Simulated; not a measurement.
## Single-point calculation of LaF₃

- system: LaF₃ (8 atoms in the cell)
- method: DFT, PBE, plane waves, PAW, no spin polarisation

The structure was built on a prototype by a generator; it need not be a known phase.

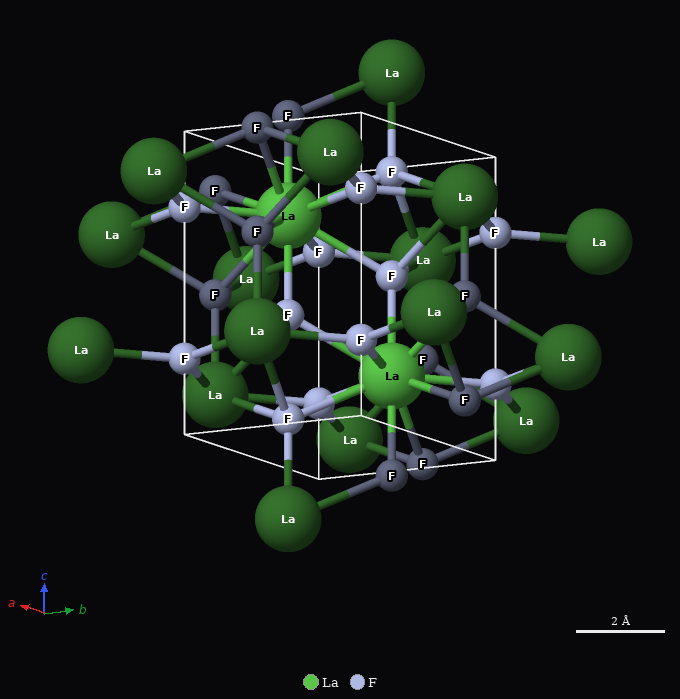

Figure 1. The input geometry (ball-and-stick view of the cell of the calculation, seen at an oblique angle; neighbours outside the cell are drawn fainter).

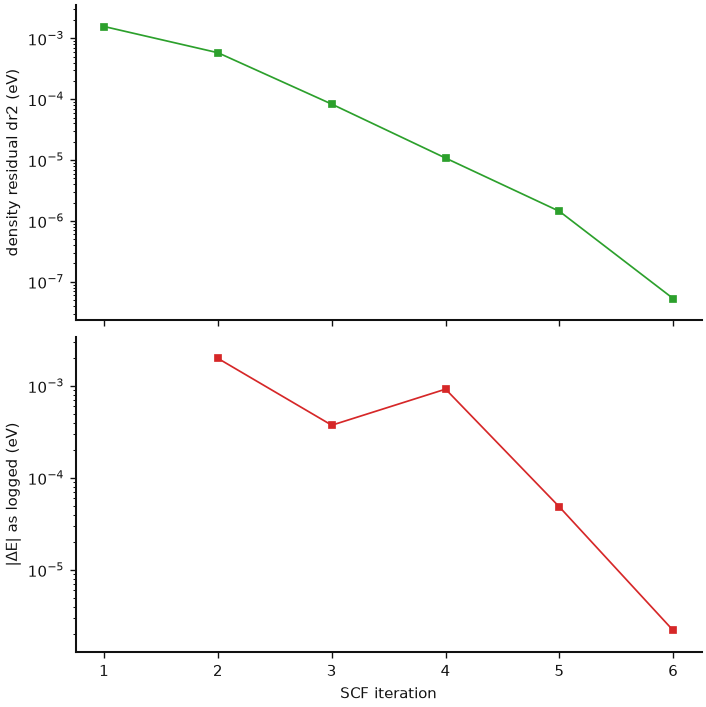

Figure 2. Convergence of the self-consistent field: density residual dr2 and size of the energy change against the SCF iteration. The residual falls at every step.

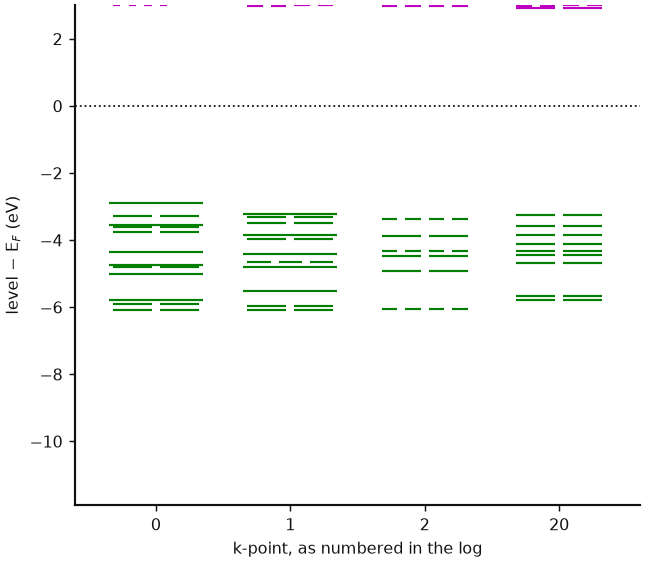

Figure 3. Kohn–Sham levels near the Fermi level (dotted) at the few k-points that the log prints; levels within 0.02 eV of each other stand side by side. Among these points the highest filled and lowest empty levels are 5.81 eV apart, which is the gap on the mesh.

The input that produced these results follows, with the program's output.

## Input file
```yaml
crystal:
  lattice:
    - [4.1985900343, 0.0, 0.0]
    - [-2.0992950172, 3.6360856298, 0.0]
    - [0.0, 0.0, 7.3833017285]
  atoms:
    - { symbol: La, position: [0.3333333333, 0.6666666667, 0.25] }
    - { symbol: La, position: [0.6666666667, 0.3333333333, 0.75] }
    - { symbol: F, position: [0.0, 0.0, 0.25] }
    - { symbol: F, position: [0.0, 0.0, 0.75] }
    - { symbol: F, position: [0.3333333333, 0.6666666667, 0.5784384575] }
    - { symbol: F, position: [0.6666666667, 0.3333333333, 0.0784384575] }
    - { symbol: F, position: [0.6666666667, 0.3333333333, 0.4215615425] }
    - { symbol: F, position: [0.3333333333, 0.6666666667, 0.9215615425] }
basis:
  ecutwfc: 420
kpoints:
  mp_grid: { grid: [6, 6, 4] }
hamiltonian:
  xc: pbe
scf:
  occupations: { method: gaussian, width: 0.02 }
  mixing: { preconditioner: kerker_dos }
output:
  forces: true
  eigenvalues: true
  stress: true
```

Launched with:
```bash
dft run input.yaml --threads 4 --pin off --max-ram 10240MiB --backend cpu --events-out ev --progress --plain --runs-dir out
```

## Log
```
Engine: dft, aarch64-unknown-linux-gnu
Pseudopotentials: kind: paw
Pseudopotential: La, paw, valence charge 11, recommended cutoff 420 eV (normal), La.paw
Pseudopotential: F, paw, valence charge 7, recommended cutoff 420 eV (normal), F.paw
Functional definition: PBE
  parameter kappa = 0.804
  parameter beta = 0.06672455060314922
  exchange = pbe_x(kappa = kappa, mu = beta*pi^2/3)
  correlation = pbe_c(beta = beta)
Crystal: 8 atoms, lattice volume = 112.717 Å³
Basis set: ecut = 420 eV, 2179 PW (Γ), exchange–correlation on 60×60×100 points (8 copies of the dense FFT grid, shifted against one another)
Bands: 40, of which v1, the nominal top of the filled ones, is band 32 counted from 1 (31 counted from 0)
Symmetry: 24 space group operations
Space group: P63/mmc (ITA 194), of the structure as read, at distance tolerance 4.8e-5 Å
k-points: 21 of 144
Non-local potential: La, projectors of the file, l = 0: 3, l = 1: 2, l = 2: 2, l = 3: 3
Non-local potential: F, projectors of the file, l = 0: 2, l = 1: 2, l = 2: 1
PAW form: soft (Blöchl's): semilocal exchange-correlation on the pseudo side does not see the compensation charge
PAW one-centre angular grid: La, 590 points (default); XC on 64 Gauss nodes
PAW one-centre angular grid: F, 110 points (default); XC on 64 Gauss nodes
Initial density: superposition of atomic densities (neutral atoms: chi_scale 0, normalization atom), corrected by the library's trained network
Initial wavefunctions: pseudopotential atomic-orbital guess
Functional: x = pbe(κ = 0.804, μ = 0.2195149727645171), c = pbe(β = 0.06672455060314922)
SCF iter   1: F=—  HF=-17366.704288 eV  |F-HF|=—  |Δ(HF+E_count)|=         —  Δρ=1.60e-3  dr2=1.57e-3  ethr=1.77e-3  ⟨swp⟩=4.0  Hψ=3186  notcnv=0
SCF iter   2: F=—  HF=-17366.706275 eV  |F-HF|=—  |Δ(HF+E_count)|=   1.99e-3  Δρ=1.10e-3  dr2=5.82e-4  ethr=2.45e-6  ⟨swp⟩=2.3  Hψ=1862  notcnv=0
SCF iter   3: F=—  HF=-17366.706649 eV  |F-HF|=—  |Δ(HF+E_count)|=   3.74e-4  Δρ=4.73e-4  dr2=8.32e-5  ethr=9.09e-7  ⟨swp⟩=2.0  Hψ=1460  notcnv=0
SCF iter   4: F=—  HF=-17366.707572 eV  |F-HF|=—  |Δ(HF+E_count)|=   9.22e-4  Δρ=1.64e-4  dr2=1.08e-5  ethr=1.30e-7  ⟨swp⟩=2.0  Hψ=1456  notcnv=0
SCF iter   5: F=—  HF=-17366.707620 eV  |F-HF|=—  |Δ(HF+E_count)|=   4.84e-5  Δρ=5.37e-5  dr2=1.44e-6  ethr=1.70e-8  ⟨swp⟩=2.0  Hψ=1512  notcnv=0
SCF iter   6: F=-17366.707622 eV  HF=-17366.707622 eV  |F-HF|=1.95e-7  |Δ(HF+E_count)|=   2.20e-6  Δρ=1.15e-5  dr2=5.29e-8  ethr=1.56e-10  ⟨swp⟩=4.2  Hψ=4036  notcnv=0
SCF 1 converged in 6 iterations: F = -17366.707622 eV  dr2 = 5.29e-8
  greatest PAW one-centre occupation: 0.974 electrons in one spin orbital (limit 2), on the La atom at site 1 (counted from 0), in its partial waves of l = 0
SCF converged after 6 iterations
Free energy (F): -17366.707622 eV
Harris-Foulkes:  -17366.707622 eV  (|F-HF|=1.95e-7)
Internal energy: -17366.707622 eV  (E = F + TS)
E sigma→0 (E₀):  -17366.707622 eV
Fermi energy:    8.768317 eV
--- Per-component energies (eV) ---
  E_band       = -185.706456
  E_kinetic    = 1621.782807
  E_local      = -3827.636277  (includes V_loc(G=0)·N_el)
  E_nonlocal   = 631.625902
  E_hartree    = 1412.272044
  E_xc         = -759.460782
  E_vxc        = -911.134129  (∫ρ·V_xc dr)
  E_paw        = -12036.482157  (= ΣΔE_a)
  E_vpaw       = -524.904470  (= ΣTr[D̂ρ^β])
  E_aug_tail   = 0.012311  (compensation charges beyond the density's cutoff)
  E_ewald      = -4408.821471
  E_smearing   = -0.000000  (= −TS)
  E_closure    = -0.000000  (closes the sum)
  Σ components = -17366.707622   (vs F -17366.707622, Δ=0.00e0)
--- Forces (eV/Å), atoms counted from 1 ---
  atom   1  La    -0.00000000     0.00000000     0.00000000
  atom   2  La     0.00000000    -0.00000000     0.00000000
  atom   3  F      0.00000000    -0.00000000     0.00000000
  atom   4  F     -0.00000000     0.00000000     0.00000000
  atom   5  F     -0.00000000    -0.00000000     0.00106341
  atom   6  F      0.00000000     0.00000000     0.00106341
  atom   7  F      0.00000000     0.00000000    -0.00106341
  atom   8  F     -0.00000000    -0.00000000    -0.00106341
  max |Σ_I F_I| component: 1.39e-17 eV/Å
--- Stress (GPa, compression-positive) ---
       -0.008010      -0.000000       0.000000
       -0.000000      -0.008010       0.000000
        0.000000       0.000000       0.032224
  P = ⅓ Tr σ = 0.0054 GPa (0.054 kbar)
--- Band table (eV; the first three rows and the last of 21) ---
  k-point 0: bands = ["-23.1470", "-23.0662", "-14.6344", "-14.6052", "-14.3232", "-14.0706", "-13.7178", "-13.5524", "-6.6520", "-6.6520", "-6.6388", "-6.5808", "-6.5808", "-6.0801", "2.6761", "2.6761", "2.8530", "2.8530", "2.9975", "3.7609", "3.9600", "3.9600", "4.0325", "4.4061", "5.0060", "5.0060", "5.1641", "5.1641", "5.2159", "5.4873", "5.4873", "5.8639", "11.7636", "11.7636", "11.7750", "11.7750", "11.7833", "11.7833", "11.8242", "11.8286"]
  k-point 1: bands = ["-23.1353", "-23.0782", "-14.6388", "-14.6145", "-14.2840", "-14.1126", "-13.6851", "-13.5642", "-6.6417", "-6.6417", "-6.5913", "-6.5913", "-6.5738", "-6.1792", "2.6869", "2.6869", "2.8047", "2.8047", "3.2598", "3.9651", "4.1013", "4.1071", "4.1071", "4.3616", "4.7870", "4.7870", "4.9240", "5.2909", "5.2909", "5.4670", "5.4670", "5.5521", "11.7511", "11.7511", "11.7654", "11.7654", "11.8073", "11.8073", "11.8248", "11.8279"]
  k-point 2: bands = ["-23.1069", "-23.1069", "-14.6327", "-14.6327", "-14.2001", "-14.2001", "-13.6146", "-13.6146", "-6.6166", "-6.6166", "-6.6166", "-6.6166", "-6.3935", "-6.3935", "2.7289", "2.7289", "2.7289", "2.7289", "3.8517", "3.8517", "4.2871", "4.2871", "4.4374", "4.4374", "4.4374", "4.4374", "4.8878", "4.8878", "5.4039", "5.4039", "5.4039", "5.4039", "11.7516", "11.7516", "11.7516", "11.7516", "11.8264", "11.8264", "11.8312", "11.8312"]
  k-point 20: bands = ["-22.9916", "-22.9916", "-14.9461", "-14.9461", "-14.2302", "-14.2302", "-13.7700", "-13.7700", "-6.8911", "-6.8911", "-6.3265", "-6.3265", "-6.1626", "-6.1626", "2.9803", "2.9803", "3.1164", "3.1164", "4.0726", "4.0726", "4.3256", "4.3256", "4.4480", "4.4480", "4.6478", "4.6478", "4.9142", "4.9142", "5.1849", "5.1849", "5.5168", "5.5168", "11.6783", "11.6783", "11.7550", "11.7550", "11.7702", "11.7702", "11.8317", "11.8317"]
```

## Summary

| quantity | value |
| --- | --- |
| outcome | converged |
| space group (tolerance 0.01 Å) | P6₃/mmc (194) |
| electrons treated | 64 |
| free energy | −17366.7076 eV |
| Fermi energy | 8.768 eV |
| gap on the k-point mesh | 5.81 eV |
| pressure | 0.01 GPa |
| largest force (length of the vector) | 0.001 eV/Å |
| hardware | 4 threads of Arm Neoverse V2, 24 GiB of memory available, shared host |
| wall time | 1.2 s (CPU time 4.4 s) |
| peak memory | 0.46 GiB |

## Notes

Settings chosen away from the usual ones: scf.mixing.preconditioner set to kerker_dos.
